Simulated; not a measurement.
**ClGaHN···SiH4: density, localisation and related maps**

Input

```
crystal:
  periodic: [false, false, false]
  atoms:
    - {symbol: Ga, position_ang: [-1.384552, 1.112525, 0.098246]}
    - {symbol: Si, position_ang: [1.405805, -0.911115, 0.198570]}
    - {symbol: N, position_ang: [-2.116902, 0.589107, -1.370191]}
    - {symbol: H, position_ang: [0.133376, -0.396936, -0.407735]}
    - {symbol: Cl, position_ang: [-0.431438, 1.704973, 1.887785]}
    - {symbol: H, position_ang: [1.917612, -1.961723, -0.712157]}
    - {symbol: H, position_ang: [2.360959, 0.215529, 0.303810]}
    - {symbol: H, position_ang: [1.094101, -1.468531, 1.534554]}
    - {symbol: H, position_ang: [-2.978960, 1.116169, -1.532882]}
basis:
  gaussian: {orbitals: def2-TZVPP}
hamiltonian: {xc: pbe0, dispersion: d4}
output: {orbitals: {seedname: orbitals}}
```

Launched as:

```sh
dft run in.yaml --threads 4 --pin off --events-out ev --progress --plain --max-ram 9574MiB
```

The product side of a reaction path; geometry: PBE0-D4/def2-TZVP.

The calculation used RKS PBE0-D4/def2-TZVPP.

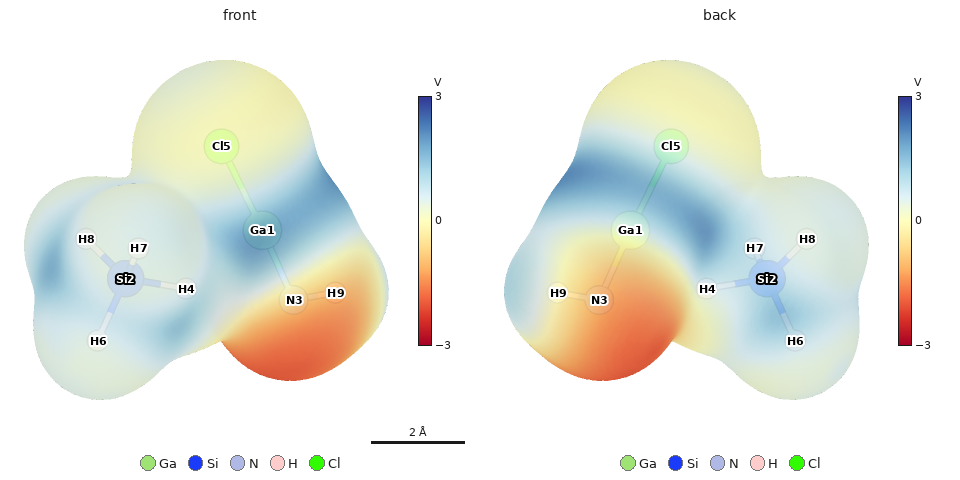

Figure 1. The molecular electrostatic potential painted on the density surface at 0.002 e/bohr³, seen from the front and from behind; red is negative and blue positive.

Q: Describe the electrostatic potential map.

A: The most negative region (about −2.0 V) lies over N3, the most positive (about +2.0 V) over Ga1. N3 is a likely acceptor of a hydrogen bond.

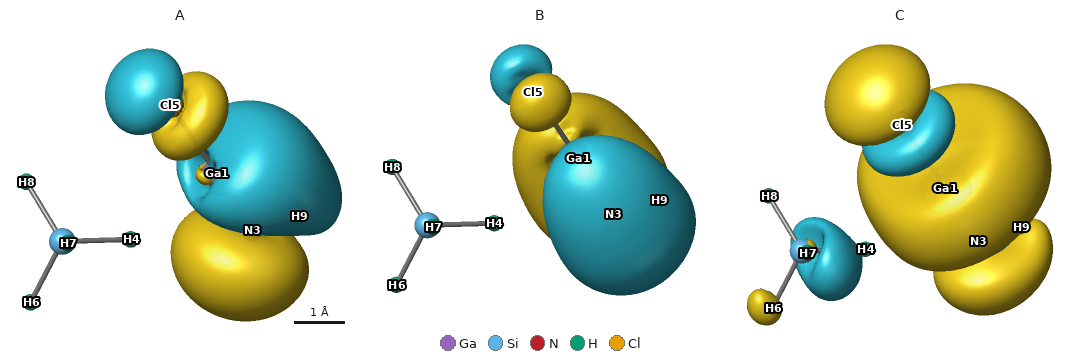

Figure 2. Three frontier orbitals at ±0.06 Å⁻³ᐟ² (yellow and cyan are the two phases), in no order.

Q: Which picture is the HOMO−1, the HOMO and the LUMO?

A: A is the HOMO−1 (−7.75 eV). Its weight (Hirshfeld) is mainly on N3 (about 65 %), Ga1 (about 20 %), Cl5 (about 5 %) and H9 (about 5 %). B is the HOMO (−6.66 eV). It lies mainly on N3 (about 70 %) and Ga1 (about 25 %). C is the LUMO (−1.73 eV). Its weight (Hirshfeld) is mainly on Ga1 (about 45 %), N3 (about 20 %) and Cl5 (about 20 %).

Q: What is the HOMO–LUMO gap?

A: 4.93 eV between the orbital energies.

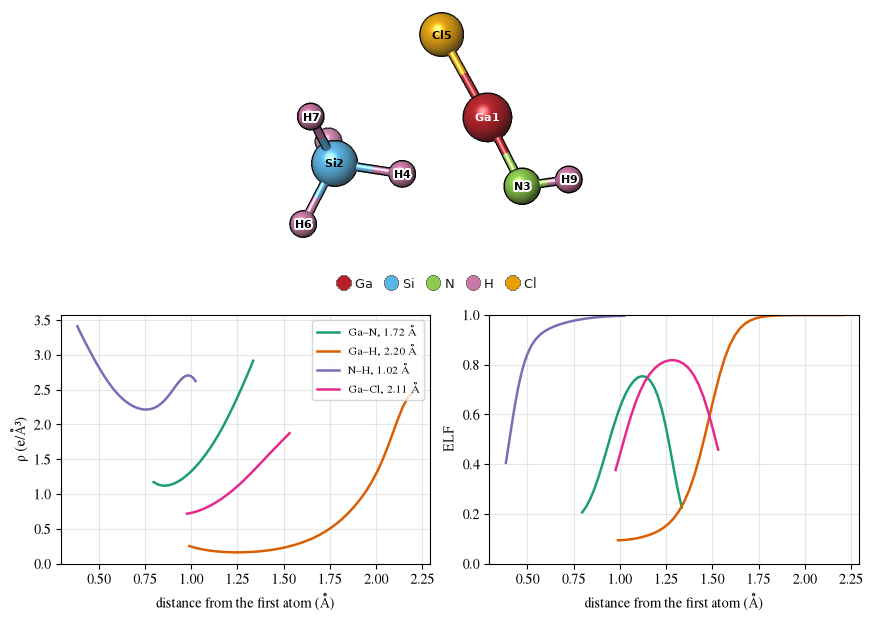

Figure 3. Electron density and ELF along straight lines between neighbouring atoms. The curves leave out the atomic cores. The structure is drawn too.

Q: What can be read from the curves?

A: Ga–N (1.72 Å): ρ is about 1.1 e/Å³ halfway; the ELF peaks at about 0.75 in the valence shell of N, 0.6 Å from its nucleus, and is about 0.30 at the midpoint.
Ga1···H4 (2.20 Å): the density falls to about 0.16 e/Å³ on the way; the ELF climbs to about 1 towards the hydrogen.
N–H (1.02 Å): ρ at the midpoint is about 2.8 e/Å³; the ELF climbs to about 1 towards the hydrogen (an ordinary covalent bond to hydrogen).
Ga–Cl (2.11 Å): ρ at the midpoint is about 0.78 e/Å³; the ELF peaks at about 0.80 in the valence shell of Cl, 0.8 Å from its nucleus, and is about 0.60 at the midpoint.

The PBE0-D4/def2-TZVPP run behind this (9 atoms in its input) took 2.7 s of wall time on 4 threads of Arm Neoverse V2. The host was shared, so the time is rough. The program was a development build.
